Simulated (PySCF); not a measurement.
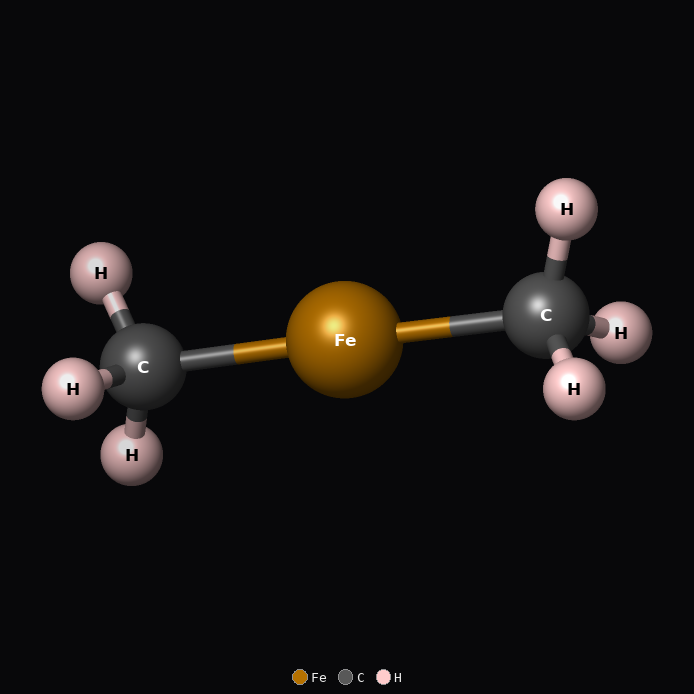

Charge 0, quintet. The geometry was computed by an optimisation with PBE0-D3(BJ)/def2-SVP. No frequency run is at hand to confirm it as a minimum. Other spin states may lie lower. Properties computed with PBE0-D3(BJ)/def2-SVP, gas phase (PySCF 2.14.0).

> Estimate the rotational constants.

79.728, 3.635, 3.635 GHz.

> Give the ⟨S²⟩ of the determinant at this level.

6.019.

The run warned: 3 SCF steps did not converge.

Run time: the PBE0-D3(BJ)/def2-SVP geometry optimisation behind this (9 atoms in its input) took 2.3 min of wall time on one thread (processor not recorded).
